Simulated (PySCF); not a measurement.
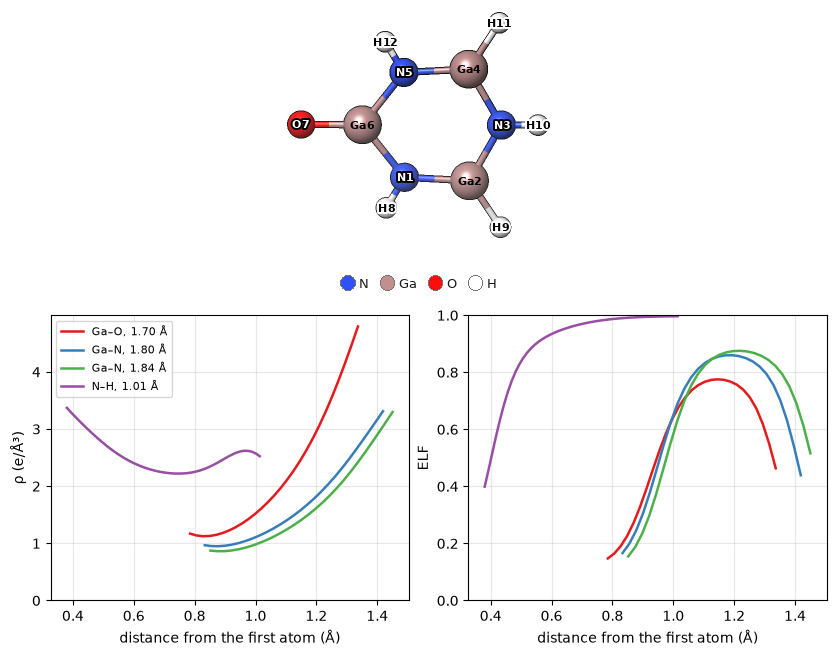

*Ga3H5N3O (charge −1). Electron density and ELF along straight lines between neighbouring atoms. The curves leave out the atomic cores. The structure is drawn too.*

Geometry: PBE0-D3(BJ)/def2-SVP.

Method: PBE0/pcSseg-1, SCF density, gas phase, non-relativistic (PySCF).

```json
{"atom": "N", "x (Å)": "-1.4759", "y (Å)": "0.8129", "z (Å)": "-0.4275"}
{"atom": "Ga", "x (Å)": "-0.5860", "y (Å)": "1.4644", "z (Å)": "0.9974"}
{"atom": "N", "x (Å)": "0.9771", "y (Å)": "0.5971", "z (Å)": "1.4400"}
{"atom": "Ga", "x (Å)": "1.5866", "y (Å)": "-0.8534", "z (Å)": "0.4821"}
{"atom": "N", "x (Å)": "0.5727", "y (Å)": "-1.3608", "z (Å)": "-0.9183"}
{"atom": "Ga", "x (Å)": "-1.0680", "y (Å)": "-0.6504", "z (Å)": "-1.5788"}
{"atom": "O", "x (Å)": "-1.9665", "y (Å)": "-1.2036", "z (Å)": "-2.9083"}
{"atom": "H", "x (Å)": "-2.3376", "y (Å)": "1.2836", "z (Å)": "-0.6896"}
{"atom": "H", "x (Å)": "-1.0389", "y (Å)": "2.6994", "z (Å)": "1.8793"}
{"atom": "H", "x (Å)": "1.5142", "y (Å)": "0.9231", "z (Å)": "2.2359"}
{"atom": "H", "x (Å)": "2.9384", "y (Å)": "-1.5420", "z (Å)": "0.9366"}
{"atom": "H", "x (Å)": "0.8856", "y (Å)": "-2.1695", "z (Å)": "-1.4482"}
```

**What can be read from the curves?**

Ga–O (1.70 Å): ρ is about 1.1 e/Å³ halfway; the ELF peaks at about 0.80 in the valence shell of O, 0.6 Å from its nucleus, and is about 0.25 at the midpoint.
Ga–N (1.80 Å): the density is about 0.96 e/Å³ at the midpoint; the ELF peaks at about 0.85 in the valence shell of N, 0.6 Å from its nucleus, and is about 0.30 at the midpoint.
Ga–N (1.84 Å): the density is about 0.87 e/Å³ at the midpoint; the ELF peaks at about 0.90 in the valence shell of N, 0.6 Å from its nucleus, and is about 0.30 at the midpoint.
N–H (1.01 Å): the density is about 2.7 e/Å³ at the midpoint; the ELF climbs to about 1 towards the hydrogen, as it does in any bond to H: an ordinary covalent bond to hydrogen.

Cost: the PBE0/pcSseg-1 NMR shielding run behind this (12 atoms in its input) took 96 s of wall time on one thread of Arm Neoverse N1, with a peak memory of 1 GiB. The host was shared, so the time is rough.
